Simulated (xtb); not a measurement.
# Run report: GeNH2Cl, geometry relaxation (part 1 of 3)

The run: geometry relaxation of GeNH2Cl, SMILES [NH2][Ge][Cl]. Method and program: GFN1-xTB (xtb 6.7.1).

The geometry comes from this level: GFN2-xTB.

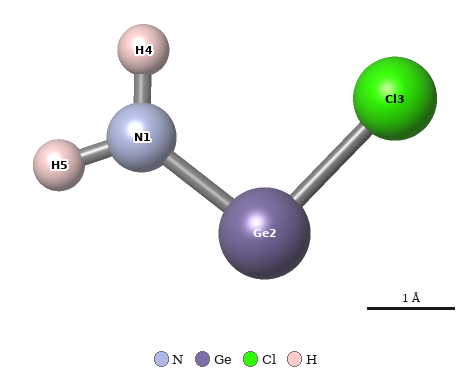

Fig. 1: The starting structure (ball-and-stick view, seen on its broad side; atoms are numbered from 1 in the order of the input). Sticks mark near contacts.

## Results in brief

| quantity | value |
| --- | --- |
| outcome | converged |
| electrons treated | 18 |
| total energy | −10.242532 hartree |
| dispersion energy | −0.001441 hartree |
| basis functions | 28 |
| HOMO | −10.63 eV |
| LUMO | −7.37 eV |
| zero-point energy | 0.025617 hartree |
| dipole moment | 3.77 D |
| wavenumbers, lowest and highest | 207 and 3603 cm⁻¹ |
| hardware | 1 thread of Intel Xeon @ 2.90GHz (Ice Lake), 64 GiB of memory available, shared host |
| peak memory | 0.077 GiB |

## The input (mol.xyz)
```
5

N     -0.51155000     0.29258000    -0.35228000
Ge    -0.09703000    -1.20822000     0.57652000
Cl     1.93111000    -0.62671000     1.07107000
H      0.08847000     1.08895000    -0.51493000
H     -1.41100000     0.45341000    -0.78037000
```

## File xcontrol
```
$chrg 0
$spin 0
$end
```

Launched with:
```bash
xtb mol.xyz --gfn 1 --input xcontrol --ohess tight > out.txt
```

## Output
```
* xtb version 6.7.1
   ID    Z sym.   atoms
    1    7 N      1
    2   32 Ge     2
    3   17 Cl     3
    4    1 H      4, 5

           -------------------------------------------------
          |                Calculation Setup                |
           -------------------------------------------------

          program call               : xtb mol.xyz --gfn 1 --input xcontrol --ohess tight
          coordinate file            : mol.xyz
          omp threads                :                     1

           -------------------------------------------------
          |                 G F N 1 - x T B                 |
           -------------------------------------------------

      * Hamiltonian:
        H0-scaling (s, p, d)           1.850000    2.250000    2.000000
        zeta-weighting                 0.000000
      * Dispersion:
        s8                             2.400000
        a1                             0.630000
        a2                             5.000000
        s9                             0.000000
      * Repulsion:
        kExp                           1.500000
        rExp                           1.000000
      * Coulomb:
        alpha                          2.000000
        third order                    atomic
        anisotropic                    false
      * Halogen bond correction:
        rad-scale                      1.300000
        damping                        0.440000

          ...................................................
          :                      SETUP                      :
          :.................................................:
          :  # basis functions                  28          :
          :  # atomic orbitals                  26          :
          :  # shells                           12          :
          :  # electrons                        18          :
          :  # halogen bonds                     1          :
          :  max. iterations                   250          :
          :  Hamiltonian                  GFN1-xTB          :
          :  restarted?                      false          :
          :  GBSA solvation                  false          :
          :  PC potential                    false          :
          :  electronic temp.          300.0000000     K    :
          :  accuracy                    1.0000000          :
          :  -> integral cutoff          0.2500000E+02      :
          :  -> integral neglect         0.1000000E-07      :
          :  -> SCF convergence          0.1000000E-05 Eh   :
          :  -> wf. convergence          0.2000000E-04 e    :
          :  Broyden damping             0.4000000          :
          :  net charge                          0          :
          :  unpaired electrons                  0          :
          ...................................................

 iter      E             dE          RMSdq      gap      omega  full diag
   1    -10.2140227 -0.102140E+02  0.476E+00    2.89       0.0  T
   2    -10.2593410 -0.453184E-01  0.424E+00    3.15       1.0  T
   3    -10.2893619 -0.300208E-01  0.245E+00    3.30       1.0  T
   4    -10.2877170  0.164481E-02  0.700E-01    3.24       1.0  T
   5    -10.2904041 -0.268708E-02  0.998E-02    3.24       1.0  T
   6    -10.2903874  0.166779E-04  0.606E-02    3.25       1.0  T
   7    -10.2904144 -0.269379E-04  0.144E-03    3.25      31.2  T
   8    -10.2904144  0.233314E-07  0.239E-03    3.25      18.7  T
   9    -10.2904144 -0.264721E-07  0.431E-04    3.25     103.9  T
  10    -10.2904144 -0.870736E-09  0.144E-04    3.25     310.0  T
  11    -10.2904144 -0.858638E-10  0.555E-06    3.25    8061.8  T

   *** convergence criteria satisfied after 11 iterations ***

         #    Occupation            Energy/Eh            Energy/eV
      -------------------------------------------------------------
         1        2.0000           -0.8721401             -23.7321
       ...           ...                  ...                  ...
         3        2.0000           -0.5477673             -14.9055
         4        2.0000           -0.5336348             -14.5209
         5        2.0000           -0.4750524             -12.9268
         6        2.0000           -0.4595596             -12.5053
         7        2.0000           -0.4511542             -12.2765
         8        2.0000           -0.4046949             -11.0123
         9        2.0000           -0.3890145             -10.5856 (HOMO)
        10                         -0.2695134              -7.3338 (LUMO)
        11                         -0.1528849              -4.1602
        12                         -0.1257590              -3.4221
        13                         -0.1065645              -2.8998
        14                         -0.0916413              -2.4937
       ...                                ...                  ...
        26                          0.5432283              14.7820
      -------------------------------------------------------------
                  HL-Gap            0.1195010 Eh            3.2518 eV
             Fermi-level           -0.3292639 Eh           -8.9597 eV

 SCC (total)                   0 d,  0 h,  0 min,  0.004 sec
 SCC setup                      ...        0 min,  0.000 sec (  1.472%)
 Dispersion                     ...        0 min,  0.000 sec (  0.446%)
 classical contributions        ...        0 min,  0.000 sec (  0.267%)
 integral evaluation            ...        0 min,  0.001 sec ( 25.406%)
 iterations                     ...        0 min,  0.001 sec ( 32.182%)
 molecular gradient             ...        0 min,  0.002 sec ( 38.066%)
 printout                       ...        0 min,  0.000 sec (  1.976%)

         :::::::::::::::::::::::::::::::::::::::::::::::::::::
         ::                     SUMMARY                     ::
         :::::::::::::::::::::::::::::::::::::::::::::::::::::
         :: total energy             -10.242099441027 Eh    ::
         :: gradient norm              0.015315283351 Eh/a0 ::
         :: HOMO-LUMO gap              3.251788662785 eV    ::
         ::.................................................::
         :: SCC energy               -10.290414382038 Eh    ::
         :: -> electrostatic           0.022883796418 Eh    ::
         :: repulsion energy           0.049755024466 Eh    ::
         :: dispersion energy         -0.001440083455 Eh    ::
         :: halogen bond corr.         0.000000000000 Eh    ::
         :: add. restraining           0.000000000000 Eh    ::
         :: total charge               0.000000000000 e     ::
         :::::::::::::::::::::::::::::::::::::::::::::::::::::

      -----------------------------------------------------------
     |                   =====================                   |
     |                        A N C O P T                        |
     |                   =====================                   |
     |               Approximate Normal Coordinate               |
     |                Rational Function Optimizer                |
      -----------------------------------------------------------
      -----------------------------------------------------------
     |                   =====================                   |
     |                        A N C O P T                        |
     |                   =====================                   |
     |               Approximate Normal Coordinate               |
     |                Rational Function Optimizer                |
      -----------------------------------------------------------

          ...................................................
          :                      SETUP                      :
          :.................................................:
          :   optimization level             tight          :
          :   max. optcycles                   200          :
          :   ANC micro-cycles                  20          :
          :   degrees of freedom                 9          :
          :.................................................:
          :   RF solver                   davidson          :
          :   write xtbopt.log                true          :
          :   linear?                        false          :
          :   energy convergence         0.1000000E-05 Eh   :
          :   grad. convergence          0.8000000E-03 Eh/α :
          :   maxmium RF displ.          1.0000000          :
          :   Hlow (freq-cutoff)         0.1000000E-01      :
          :   Hmax (freq-cutoff)         5.0000000          :
          :   S6 in model hess.         20.0000000          :
          ...................................................

generating ANC from exact Hessian ...
Using Lindh-Hessian (1995)
 Shifting diagonal of input Hessian by    7.7706127788193646E-003
 Lowest  eigenvalues of input Hessian
    0.000000    0.000000    0.000000    0.000000    0.000000    0.000000
    0.010000    0.011681    0.012314    0.097076    0.218370    0.236960
    0.463455    1.348147    1.396884
 Highest eigenvalues
    0.097076    0.218370    0.236960    0.463455    1.348147    1.396884

........................................................................
.............................. CYCLE    1 ..............................
........................................................................

 iter      E             dE          RMSdq      gap      omega  full diag
   1    -10.2904144 -0.102904E+02  0.189E-06    3.25       0.0  T
   2    -10.2904144 -0.532907E-14  0.104E-06    3.25   43188.0  T
   3    -10.2904144 -0.230926E-13  0.284E-07    3.25  100000.0  T
     SCC iter.                  ...        0 min,  0.000 sec
     gradient                   ...        0 min,  0.002 sec
 * total energy  :   -10.2420994 Eh     change       -0.1207923E-12 Eh
   gradient norm :     0.0153153 Eh/α   predicted     0.0000000E+00 (-100.00%)
   displ. norm   :     0.0588967 α      lambda       -0.6698144E-03
   maximum displ.:     0.0294905 α      in ANC's #6, #5, #4, ...

........................................................................
.............................. CYCLE    2 ..............................
........................................................................

 iter      E             dE          RMSdq      gap      omega  full diag
   1    -10.2920986 -0.102921E+02  0.132E-01    3.28       0.0  T
   2    -10.2921220 -0.234806E-04  0.562E-02    3.27       1.0  T
   3    -10.2921238 -0.179848E-05  0.106E-02    3.26       4.2  T
   4    -10.2921239 -0.293657E-07  0.433E-03    3.26      10.3  T
   5    -10.2921238  0.226668E-07  0.248E-03    3.26      18.0  T
   6    -10.2921239 -0.277593E-07  0.120E-04    3.26     371.3  T
   7    -10.2921239 -0.241069E-10  0.582E-06    3.26    7689.2  T
     SCC iter.                  ...        0 min,  0.001 sec
     gradient                   ...        0 min,  0.002 sec
 * total energy  :   -10.2424657 Eh     change       -0.3662915E-03 Eh
   gradient norm :     0.0047783 Eh/α   predicted    -0.3360687E-03 (  -8.25%)
   displ. norm   :     0.0240259 α      lambda       -0.9062736E-04
   maximum displ.:     0.0161593 α      in ANC's #6, #3, #7, ...

........................................................................
.............................. CYCLE    3 ..............................
........................................................................

 iter      E             dE          RMSdq      gap      omega  full diag
   1    -10.2933940 -0.102934E+02  0.308E-02    3.26       0.0  T
   2    -10.2933956 -0.166694E-05  0.122E-02    3.26       3.7  T
   3    -10.2933957 -0.562415E-07  0.611E-03    3.26       7.3  T
   4    -10.2933957  0.101367E-07  0.336E-03    3.26      13.3  T
   5    -10.2933957 -0.485010E-07  0.906E-04    3.26      49.4  T
   6    -10.2933957 -0.457495E-09  0.597E-05    3.26     748.6  T
   7    -10.2933957 -0.929212E-11  0.589E-07    3.26   75910.4  T
     SCC iter.                  ...        0 min,  0.001 sec
     gradient                   ...        0 min,  0.002 sec
 * total energy  :   -10.2425215 Eh     change       -0.5577678E-04 Eh
   gradient norm :     0.0014543 Eh/α   predicted    -0.4534068E-04 ( -18.71%)
   displ. norm   :     0.0448986 α      lambda       -0.2212940E-04
   maximum displ.:     0.0349048 α      in ANC's #2, #3, #6, ...

........................................................................
.............................. CYCLE    4 ..............................
........................................................................

 iter      E             dE          RMSdq      gap      omega  full diag
   1    -10.2938037 -0.102938E+02  0.231E-02    3.27       0.0  T
   2    -10.2938043 -0.566722E-06  0.751E-03    3.27       6.0  T
   3    -10.2938043 -0.346473E-07  0.406E-03    3.27      11.0  T
   4    -10.2938043 -0.242356E-07  0.195E-03    3.27      23.0  T
   5    -10.2938044 -0.151523E-07  0.575E-04    3.27      77.8  T
   6    -10.2938044 -0.183428E-09  0.356E-05    3.27    1257.0  T
   7    -10.2938044 -0.291500E-11  0.516E-07    3.27   86621.6  T
     SCC iter.                  ...        0 min,  0.001 sec
     gradient                   ...        0 min,  0.002 sec
 * total energy  :   -10.2425216 Eh     change       -0.4243112E-07 Eh
   gradient norm :     0.0011767 Eh/α   predicted    -0.1107583E-04 (*******%)
   displ. norm   :     0.0323525 α      lambda       -0.1544886E-04
   maximum displ.:     0.0288411 α      in ANC's #2, #3, #4, ...

........................................................................
.............................. CYCLE    5 ..............................
........................................................................

 iter      E             dE          RMSdq      gap      omega  full diag
   1    -10.2935743 -0.102936E+02  0.422E-03    3.26       0.0  T
   2    -10.2935743 -0.375261E-07  0.154E-03    3.26      29.0  T
   3    -10.2935743 -0.265935E-09  0.136E-03    3.26      32.8  T
   4    -10.2935743 -0.509732E-08  0.597E-04    3.26      74.9  T
   5    -10.2935743 -0.261810E-09  0.806E-05    3.26     554.9  T
   6    -10.2935743 -0.144809E-10  0.645E-06    3.26    6936.8  T
     SCC iter.                  ...        0 min,  0.001 sec
     gradient                   ...        0 min,  0.002 sec
 * total energy  :   -10.2425298 Eh     change       -0.8297767E-05 Eh
   gradient norm :     0.0008626 Eh/α   predicted    -0.7729625E-05 (  -6.85%)
   displ. norm   :     0.0179044 α      lambda       -0.4971440E-05
   maximum displ.:     0.0119121 α      in ANC's #3, #2, #6, ...

........................................................................
.............................. CYCLE    6 ..............................
........................................................................

 iter      E             dE          RMSdq      gap      omega  full diag
   1    -10.2933765 -0.102934E+02  0.159E-02    3.27       0.0  T
   2    -10.2933767 -0.258071E-06  0.528E-03    3.27       8.5  T
   3    -10.2933768 -0.162551E-07  0.323E-03    3.27      13.9  T
   4    -10.2933768 -0.148493E-07  0.130E-03    3.26      34.5  T
   5    -10.2933768 -0.750945E-08  0.339E-04    3.26     131.8  T
   6    -10.2933768 -0.815703E-11  0.258E-05    3.26    1731.2  T
   7    -10.2933768 -0.161293E-11  0.192E-07    3.26  100000.0  T
     SCC iter.                  ...        0 min,  0.001 sec
     gradient                   ...        0 min,  0.002 sec
 * total energy  :   -10.2425298 Eh     change        0.8668276E-07 Eh
   gradient norm :     0.0006642 Eh/α   predicted    -0.2486625E-05 (*******%)
   displ. norm   :     0.0143197 α      lambda       -0.3329753E-05
   maximum displ.:     0.0137662 α      in ANC's #3, #2, #6, ...

........................................................................
.............................. CYCLE    7 ..............................
........................................................................

 iter      E             dE          RMSdq      gap      omega  full diag
   1    -10.2934996 -0.102935E+02  0.543E-03    3.26       0.0  T
   2    -10.2934996 -0.246520E-07  0.206E-03    3.26      21.8  T
   3    -10.2934996 -0.141606E-08  0.105E-03    3.26      42.5  T
   4    -10.2934996 -0.152884E-08  0.481E-04    3.26      92.9  T
   5    -10.2934996 -0.922816E-09  0.125E-04    3.26     357.3  T
   6    -10.2934996 -0.187406E-11  0.101E-05    3.26    4435.4  T
     SCC iter.                  ...        0 min,  0.001 sec
     gradient                   ...        0 min,  0.002 sec
 * total energy  :   -10.2425319 Eh     change       -0.2180484E-05 Eh
   gradient norm :     0.0001440 Eh/α   predicted    -0.1666345E-05 ( -23.58%)
   displ. norm   :     0.0046673 α      lambda       -0.3248996E-06
   maximum displ.:     0.0041823 α      in ANC's #3, #6, #5, ...
```

Time and hardware: the xtb run behind this (5 atoms in its input) took 0.16 s of wall time on one thread of Intel Xeon Platinum 8375C (Ice Lake). The machine was shared with other jobs.
